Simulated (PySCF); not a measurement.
## Run report: AlNH5O2 (charge +1), geometry relaxation

- system: AlNH5O2, charge +1, SMILES [NH3+][Al]([OH])[OH]
- method: PBE0-D3(BJ)/def2-SVP geometry optimisation, gas phase (PySCF 2.14.0)

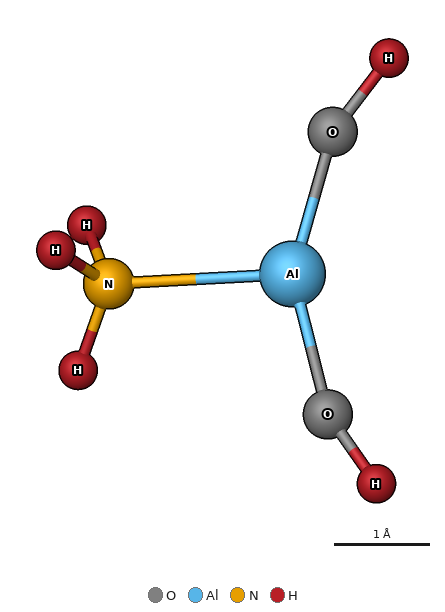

The input geometry (ball-and-stick view, seen at a tilt). Sticks mark near contacts.

**The input**
```
{"job": {"xc": "PBE0", "basis": "def2-SVP", "d3": "d3bj", "grid": 2, "kind": "geom", "shake": 0.01}, "charge": 1, "multiplicity": 1}
O     -1.835510     0.210236    -0.409117
Al    -0.252832     0.297612    -0.575681
O      1.046484     0.740540    -1.417368
N      0.489221    -0.572313     1.040854
H     -2.774574     0.366113    -0.636180
H      1.582242     1.128703    -2.109549
H     -0.134199    -1.347438     1.353430
H      0.523246     0.088845     1.822985
H      1.400171    -0.935446     0.922077
```

The first line tells a small driver script what to run in PySCF; the rest is the geometry in Å.

Machine: 1 CPU thread, shared host.

Run as:
```bash
OMP_NUM_THREADS=1 python <driver script> task.json out
```

**Output**
```
step   0  E = -449.96759015  max force = 0.060402
step   1  E = -449.97300823  max force = 0.010794
step   2  E = -449.97346787  max force = 0.002680
step   3  E = -449.97360205  max force = 0.002750
step   4  E = -449.97377782  max force = 0.001833
step   5  E = -449.97385048  max force = 0.001257
step   6  E = -449.97389298  max force = 0.000716
step   7  E = -449.97390085  max force = 0.000340
optimisation converged
```

**Trajectory as extended XYZ (Å, eV, eV/Å), 8 frames, from step=0 to step=7**
```
9
Properties=species:S:1:pos:R:3:forces:R:3 step=0 energy=-12244.24179
O    -1.8355    0.2102   -0.4091   -3.1060   0.1148  -0.0869
Al   -0.2528    0.2976   -0.5757    1.2575  -0.3681   0.6379
O     1.0465    0.7405   -1.4174    1.0132   0.3916  -0.7330
N     0.4892   -0.5723    1.0409   -2.4042   0.2533   0.1284
H    -2.7746    0.3661   -0.6362    1.2605  -0.1796   0.2274
H     1.5822    1.1287   -2.1096   -0.2306  -0.0668   0.1037
H    -0.1342   -1.3474    1.3534    0.4567   0.4905  -0.1438
H     0.5232    0.0888    1.8230    0.0641  -0.0050   0.1028
H     1.4002   -0.9355    0.9221    1.6888  -0.6306  -0.2364
9
Properties=species:S:1:pos:R:3:forces:R:3 step=1 energy=-12244.38923
O    -1.8588   -0.0493   -0.4869    0.5247  -0.1012   0.3607
Al   -0.2238    0.1015   -0.5861   -0.1107   0.2177  -0.1300
O     1.0888    0.4899   -1.4940    0.0048  -0.0856   0.2348
N     0.4446   -0.2876    1.1871    0.2969  -0.0297   0.0429
H    -2.6824    0.0072   -0.9474   -0.5550   0.0466  -0.3785
H     1.4800    0.8002   -2.3059   -0.0206   0.0213  -0.1703
H    -0.1247   -0.9610    1.7068   -0.1049  -0.1120   0.0159
H     0.5160    0.5373    1.7956   -0.0217   0.0536  -0.0645
H     1.3983   -0.6658    1.1240   -0.0134  -0.0107   0.0890
9
Properties=species:S:1:pos:R:3:forces:R:3 step=2 energy=-12244.40173
O    -1.8679   -0.0426   -0.4954   -0.1118  -0.0493   0.0398
Al   -0.2326    0.1244   -0.5728   -0.0741   0.0691  -0.0557
O     1.0806    0.4947   -1.4850    0.1378   0.0076   0.0520
N     0.4609   -0.2900    1.1957    0.0616  -0.0494   0.0230
H    -2.6905    0.0027   -0.9857    0.1097   0.0144   0.0057
H     1.4577    0.7868   -2.3133   -0.0745  -0.0101  -0.0436
H    -0.1143   -0.9689    1.7088   -0.0100   0.0102  -0.0215
H     0.5303    0.5354    1.8039   -0.0226   0.0112  -0.0186
H     1.4138   -0.6702    1.1371   -0.0160  -0.0037   0.0189
9
Properties=species:S:1:pos:R:3:forces:R:3 step=3 energy=-12244.40538
O    -1.8620   -0.0431   -0.4874   -0.1414  -0.0378   0.0242
Al   -0.2283    0.1389   -0.5701   -0.0258  -0.0040  -0.0259
O     1.0843    0.5027   -1.4873    0.1367   0.0240   0.0277
N     0.4632   -0.2924    1.1982    0.0084  -0.0120  -0.0079
H    -2.6787   -0.0028   -0.9885    0.1053   0.0193   0.0165
H     1.4393    0.7844   -2.3295   -0.0699  -0.0063  -0.0224
H    -0.1209   -0.9719    1.7009   -0.0004   0.0237  -0.0213
H     0.5261    0.5321    1.8082   -0.0083  -0.0069   0.0051
H     1.4150   -0.6755    1.1487   -0.0046   0.0000   0.0040
9
Properties=species:S:1:pos:R:3:forces:R:3 step=4 energy=-12244.41017
O    -1.8495   -0.0503   -0.4701   -0.0930  -0.0152   0.0189
Al   -0.2171    0.1560   -0.5656    0.0264  -0.0817   0.0072
O     1.0949    0.5202   -1.4892    0.0943   0.0308   0.0061
N     0.4681   -0.2976    1.2014   -0.0563   0.0524  -0.0424
H    -2.6501   -0.0049   -0.9950    0.0324   0.0205   0.0008
H     1.3911    0.7879   -2.3592   -0.0391   0.0058  -0.0084
H    -0.1341   -0.9765    1.6824    0.0056   0.0076   0.0020
H     0.5170    0.5233    1.8173    0.0166  -0.0212   0.0303
H     1.4178   -0.6860    1.1712    0.0130   0.0011  -0.0145
9
Properties=species:S:1:pos:R:3:forces:R:3 step=5 energy=-12244.41214
O    -1.8455   -0.0579   -0.4639   -0.0339  -0.0038   0.0141
Al   -0.2117    0.1535   -0.5640    0.0233  -0.0644   0.0100
O     1.1005    0.5288   -1.4874    0.0519   0.0198   0.0033
N     0.4709   -0.3005    1.2025   -0.0646   0.0477  -0.0306
H    -2.6358    0.0029   -1.0021   -0.0042   0.0124  -0.0085
H     1.3606    0.7968   -2.3693   -0.0181   0.0074  -0.0050
H    -0.1364   -0.9799    1.6763    0.0128  -0.0019   0.0116
H     0.5148    0.5179    1.8223    0.0187  -0.0162   0.0224
H     1.4206   -0.6894    1.1788    0.0141  -0.0011  -0.0172
9
Properties=species:S:1:pos:R:3:forces:R:3 step=6 energy=-12244.41330
O    -1.8464   -0.0650   -0.4635    0.0146   0.0028   0.0044
Al   -0.2102    0.1434   -0.5629   -0.0027  -0.0111  -0.0002
O     1.1031    0.5334   -1.4827    0.0127   0.0024   0.0070
N     0.4728   -0.3028    1.2029   -0.0368   0.0117  -0.0033
H    -2.6290    0.0147   -1.0108   -0.0150   0.0010  -0.0077
H     1.3378    0.8086   -2.3700   -0.0032   0.0041  -0.0035
H    -0.1311   -0.9842    1.6781    0.0130  -0.0062   0.0125
H     0.5174    0.5136    1.8253    0.0099  -0.0027   0.0032
H     1.4236   -0.6895    1.1769    0.0075  -0.0019  -0.0124
9
Properties=species:S:1:pos:R:3:forces:R:3 step=7 energy=-12244.41352
O    -1.8497   -0.0658   -0.4661    0.0175   0.0023   0.0009
Al   -0.2127    0.1395   -0.5621   -0.0142   0.0088  -0.0066
O     1.1019    0.5337   -1.4791    0.0066  -0.0024   0.0085
N     0.4732   -0.3037    1.2027   -0.0136  -0.0058   0.0069
H    -2.6310    0.0184   -1.0149   -0.0076  -0.0025  -0.0026
H     1.3345    0.8129   -2.3657   -0.0028   0.0016  -0.0024
H    -0.1249   -0.9866    1.6832    0.0084  -0.0033   0.0066
H     0.5219    0.5125    1.8252    0.0036   0.0016  -0.0037
H     1.4248   -0.6886    1.1700    0.0020  -0.0004  -0.0075
```

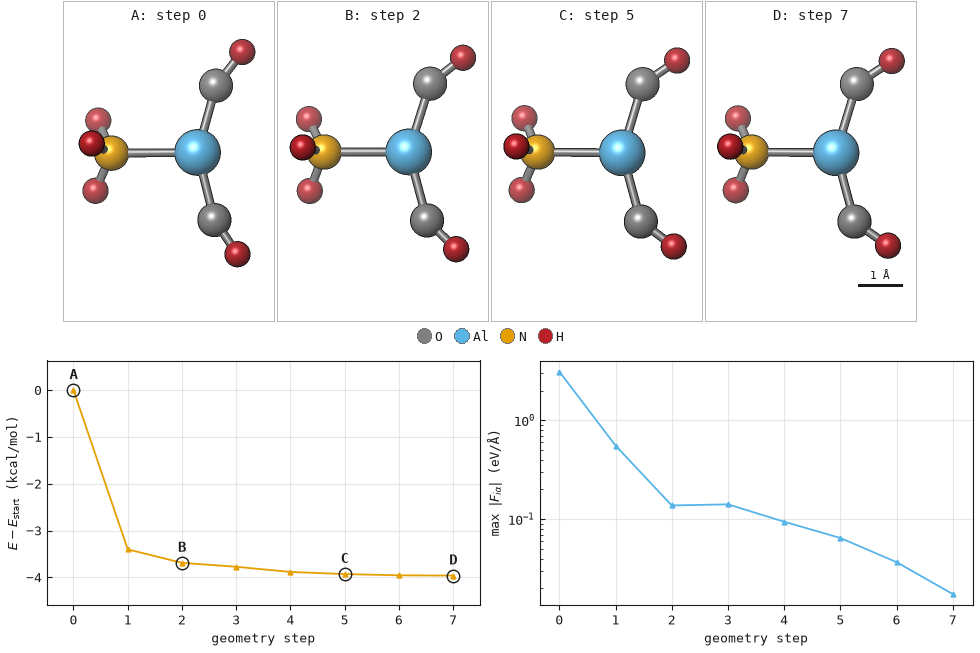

Frames of the relaxation (ball-and-stick view, seen at a tilt) above the curves, on which the letters mark them (steps are counted from 0).

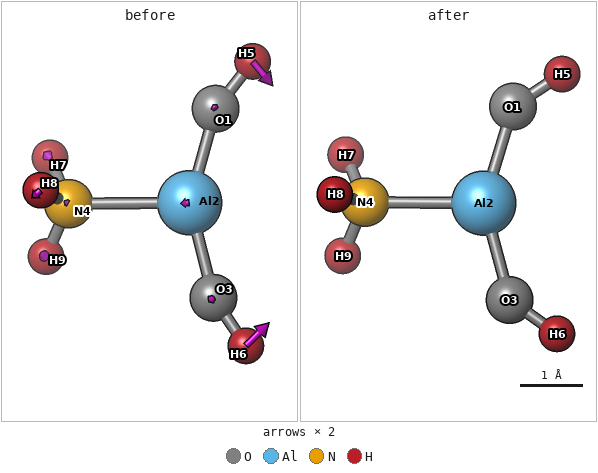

Before (left) and after (right) the relaxation, at one scale (ball-and-stick view, seen at a tilt). The pink arrows give the displacements, magnified 2 times. After 7 geometry steps the energy has fallen by 3.96 kcal/mol. The largest force component goes from 3.1 to 0.018 eV/Å. The largest move after the best rigid fit is that of H6, 0.28 Å. By element the largest moves are H 0.28 Å, Al 0.08 Å, O 0.07 Å, N 0.05 Å. Among the contacts that change: O1–Al2 1.594 → 1.653 Å, Al2–O3 1.610 → 1.651 Å, N4–H9 0.988 → 1.027 Å, Al2–N4 1.980 → 1.945 Å. Among the angles that change: Al2–O3–H6 160.2° → 141.0°, Al2–O1–H5 156.9° → 139.7°, O1–Al2–O3 150.6° → 148.3°. (Atoms are counted from 1 in the order of the input.)

**Summary**

- outcome: converged
- total energy: −449.973901 hartree
- point group: Cs
- wall time: 20 s
- peak memory: 0.43 GiB

Hardware used: one thread of Arm Neoverse V2. The machine was shared with other jobs.
